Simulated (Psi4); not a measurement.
# U-revPBE/cc-pVTZ run of CHO2 (SMILES [O]C=O)

Aim: the energy change on altering one bond length of CHO2 at U-revPBE/cc-pVTZ, from 2 runs. 

Program for the calculation: Psi4 1.11.

1 further run of the same task is left out (set aside as unsound or not needed).

## Step 1: The structure to begin with

CHO2 has 4 atoms, charge 0, and is taken as a doublet. SMILES: `[O]C=O`. Geometry: relaxed at PBE0-D4/def2-TZVP.

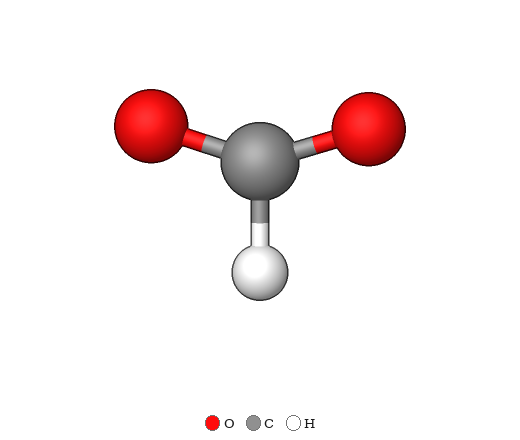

The structure, seen from a chosen angle (oxygen red, carbon grey, hydrogen white).

## Step 2: Energy and forces at U-revPBE/cc-pVTZ

cho2.dat

```
memory 1600 mb

molecule {
  0 2
  O
  C 1 1.214567
  O 2 1.21456 1 145.7459
  H 2 1.170828 3 107.11907 1 -179.99321
  units angstrom
  symmetry c1
  no_reorient
  no_com
}

set globals {
  basis                cc-pVTZ
  reference            uks
  puream               true
  e_convergence        1e-09
  d_convergence        1e-08
  scf_type             pk
  dft_radial_points    99
  dft_spherical_points 590
  maxiter              200
}

e = gradient("revpbe")
```

Launch:

```console
$ psi4 cho2.dat cho2.out -n 1
```

cho2.out:

```text
[...]
  Running in c1 symmetry.
[...]
  Nuclear repulsion =   63.539033169826681
[...]
  Multiplicity = 2
[...]
  Nalpha       = 12
  Nbeta        = 11
[...]
    Number of basis functions: 104
[...]
   @UKS iter   1:  -188.96850157615512   -1.70339e-01   6.04580e-03 DIIS/ADIIS
[...]
   @UKS iter  12:  -189.11355770727801   -2.67164e-12   4.36039e-09 DIIS
[...]
   @S^2 Observed:                7.532175691E-01
[...]
    Orbital Energies [Eh]
    ---------------------
    Alpha Occupied:
       1A    -18.828220     2A    -18.828204     3A    -10.051105
       4A     -1.050123     5A     -0.991435     6A     -0.570128
       7A     -0.476263     8A     -0.451645     9A     -0.436258
      10A     -0.316343    11A     -0.311485    12A     -0.280081
    Alpha Virtual:
      13A     -0.036191    14A      0.023814    15A      0.109783
      16A      0.180686    17A      0.239954    18A      0.289951
      19A      0.296702    20A      0.375557    21A      0.448937
      22A      0.494001    23A      0.512982    24A      0.513487
      25A      0.542879    26A      0.566932    27A      0.643477
[...]
  @UKS Final Energy:  -189.11355770727801
   => Energetics <=
    Nuclear Repulsion Energy =             63.5390331698266806
    One-Electron Energy =                -384.0845546957320948
    Two-Electron Energy =                 154.2798923381174347
    DFT Exchange-Correlation Energy =     -22.8479285194900186
    Empirical Dispersion Energy =           0.0000000000000000
    VV10 Nonlocal Energy =                  0.0000000000000000
    Total Energy =                       -189.1135577072780052
[...]
 Multipole Moments:
 ------------------------------------------------------------------------------------
     Multipole            Electronic (a.u.)      Nuclear  (a.u.)        Total (a.u.)
 ------------------------------------------------------------------------------------
 L = 1.  Multiply by 2.5417464519 to convert [e a0] to [Debye]
 Dipole X            :         -0.0000907            0.0001215            0.0000308
 Dipole Y            :         -0.7317993            1.2520223            0.5202230
 Dipole Z            :         -0.2255196            0.3859782            0.1604586
 Magnitude           :                                                    0.5444070
[...]
  -Total Gradient:
     Atom            X                  Y                   Z
    ------   -----------------  -----------------  -----------------
       1        0.000003798048     0.000149958078     0.032339551939
       2       -0.000009522684    -0.015153332755    -0.004640910266
       3        0.000003798859     0.018357745263    -0.026674673985
       4        0.000001924357    -0.003352528013    -0.001023399507
[...]
```

Run time: 20 s. Hardware: 1 thread of Intel Xeon 6975P-C (Granite Rapids), shared host; peak memory 0.67 GiB.

## Step 3: The distorted shape, same level

input.json

```json
{
  "schema_name": "qcschema_input",
  "schema_version": 1,
  "molecule": {
    "schema_name": "qcschema_molecule",
    "schema_version": 2,
    "symbols": ["O", "C", "O", "H"],
    "geometry": [-2.79574776, 0.1541374, 1.14358288, -0.00850377, -0.18462624, 0.13417055, 1.91712715, -1.42712117, 0.26078221, 0.34922139, 1.42220788, -1.34416219],
    "molecular_charge": 0,
    "molecular_multiplicity": 2,
    "fix_symmetry": "c1"
  },
  "driver": "gradient",
  "model": {
    "method": "revpbe",
    "basis": "cc-pVTZ"
  },
  "keywords": {
    "reference": "uks",
    "puream": true,
    "e_convergence": 1e-09,
    "d_convergence": 1e-08,
    "scf_type": "pk",
    "dft_radial_points": 99,
    "dft_spherical_points": 590,
    "maxiter": 200,
    "scf_properties": ["QUADRUPOLE", "MAYER_INDICES", "LOWDIN_CHARGES"]
  }
}
```

Launch:

```console
$ psi4 --qcschema input.json -n 1 --memory 1600MB
```

stdout:

```text
[...]
                   'protocols': {'error_correction': {'default_policy': True, 'policies': None},
                                 'native_files': 'none',
[...]
  Running in c1 symmetry.
[...]
  Nuclear repulsion =   56.496824476411987
[...]
  Multiplicity = 2
[...]
  Nalpha       = 12
  Nbeta        = 11
[...]
    Number of basis functions: 104
[...]
   @UKS iter   1:  -188.93965370001112   -5.09256e-01   5.50418e-03 ADIIS/DIIS
[...]
   @UKS iter  15:  -189.05830290919218   -6.16751e-12   4.96260e-09 DIIS
[...]
   @S^2 Observed:                7.545792067E-01
[...]
    Orbital Energies [Eh]
    ---------------------
    Alpha Occupied:
       1A    -18.859928     2A    -18.836372     3A    -10.073800
       4A     -1.023724     5A     -0.909741     6A     -0.568698
       7A     -0.458226     8A     -0.438380     9A     -0.405988
      10A     -0.335307    11A     -0.300059    12A     -0.283050
    Alpha Virtual:
      13A     -0.091425    14A     -0.025572    15A      0.027073
      16A      0.161038    17A      0.233706    18A      0.254514
      19A      0.284195    20A      0.362680    21A      0.435752
      22A      0.474777    23A      0.493499    24A      0.513795
      25A      0.553616    26A      0.573298    27A      0.630167
[...]
  @UKS Final Energy:  -189.05830290919218
   => Energetics <=
    Nuclear Repulsion Energy =             56.4968244764119873
    One-Electron Energy =                -370.2401905923255754
    Two-Electron Energy =                 147.3520025776604143
    DFT Exchange-Correlation Energy =     -22.6669393709389801
    Empirical Dispersion Energy =           0.0000000000000000
    VV10 Nonlocal Energy =                  0.0000000000000000
    Total Energy =                       -189.0583029091921787
[...]
 Multipole Moments:
 ------------------------------------------------------------------------------------
     Multipole            Electronic (a.u.)      Nuclear  (a.u.)        Total (a.u.)
 ------------------------------------------------------------------------------------
 L = 1.  Multiply by 2.5417464519 to convert [e a0] to [Debye]
 Dipole X            :         -0.1562012            0.3247509            0.1685497
 Dipole Y            :         -0.5910781            0.9377932            0.3467151
 Dipole Z            :          0.5551659           -0.9162794           -0.3611135
 Magnitude           :                                                    0.5282266
 L = 2.  Multiply by 1.3450342976 to convert [e a0^2] to [Debye ang]
 Quadrupole XX       :       -104.6734522           90.0899263          -14.5835259
 Quadrupole XY       :         29.0222122          -27.7040962            1.3181160
[...]
  -Total Gradient:
     Atom            X                  Y                   Z
    ------   -----------------  -----------------  -----------------
       1       -0.099340521464     0.016841995696     0.032078089573
       2        0.036765751246    -0.030517325950     0.007985935782
       3        0.033868758372     0.007944104274    -0.022127801032
       4        0.028709369249     0.005729436005    -0.017936308148
[...]
```

The result, in JSON:

```text
{
 "driver": "gradient",
 "model": {
  "method": "revpbe",
  "basis": "cc-pVTZ"
 },
 "success": true,
 "return_result": [-0.09934052146402378, 0.01684199569571597, 0.03207808957332299, 0.0367657512463494, -0.03051732595012363, 0.007985935781673226, 0.03386875837237524, 0.007944104273644448, -0.022127801031709894, 0.02870936924879483, 0.005729436004795668, -0.017936308147782437],
 "properties": {
  "calcinfo_nbasis": 104,
  "calcinfo_nmo": 104,
  "calcinfo_nalpha": 12,
  "calcinfo_nbeta": 11,
  "calcinfo_natom": 4,
  "nuclear_repulsion_energy": 56.49682447641199,
  "return_energy": -189.05830290919218,
  "return_gradient": [-0.09934052146402378, 0.01684199569571597, 0.03207808957332299, 0.0367657512463494, -0.03051732595012363, 0.007985935781673226, 0.03386875837237524, 0.007944104273644448, -0.022127801031709894, 0.02870936924879483, 0.005729436004795668, -0.017936308147782437],
  "scf_one_electron_energy": -370.2401905923256,
  "scf_two_electron_energy": 147.35200257766041,
  "scf_xc_energy": -22.66693937093898,
  "scf_dipole_moment": [0.1685497441498155, 0.34671511845842895, -0.3611135204625824],
  "scf_total_energy": -189.05830290919218,
  "scf_total_gradient": [-0.09934052146402378, 0.01684199569571597, 0.03207808957332299, 0.0367657512463494, -0.03051732595012363, 0.007985935781673226, 0.03386875837237524, 0.007944104273644448, -0.022127801031709894, 0.02870936924879483, 0.005729436004795668, -0.017936308147782437],
  "scf_iterations": 15
 }
}
```

Wall time 22 s (1 thread of Intel Xeon 6975P-C (Granite Rapids), shared host); peak memory 0.65 GiB.

## Step 4: What came out

Level: U-revPBE/cc-pVTZ.

| quantity | value |
| --- | --- |
| first shape: total energy | -189.11356 Eh |
| first shape: dipole moment | 1.38 D |
| first shape: HOMO energy (highest over α and β) | -7.62 eV |
| first shape: LUMO energy (lowest over α and β) | -6.23 eV |
| first shape: ⟨S²⟩ | 0.753 |
| first shape: largest force on an atom | 1.665 eV/Å |
| distorted shape: total energy | -189.05830 Eh |
| distorted shape: dipole moment | 1.34 D |
| distorted shape: HOMO energy (highest over α and β) | -7.51 eV |
| distorted shape: LUMO energy (lowest over α and β) | -6.36 eV |
| distorted shape: ⟨S²⟩ | 0.755 |
| distorted shape: largest force on an atom | 5.437 eV/Å |
| energy change with the O1–C2 bond stretched from 1.215 to 1.579 Å | 1.504 eV |

**Reading.** With the O1–C2 bond stretched from 1.215 to 1.579 Å the energy rises by 1.50 eV (35 kcal/mol). The first shape isn't relaxed at this level, so the change isn't measured from a minimum. The largest force (first shape) is 1.67 eV/Å: the shape isn't a stationary point for this species at this level.
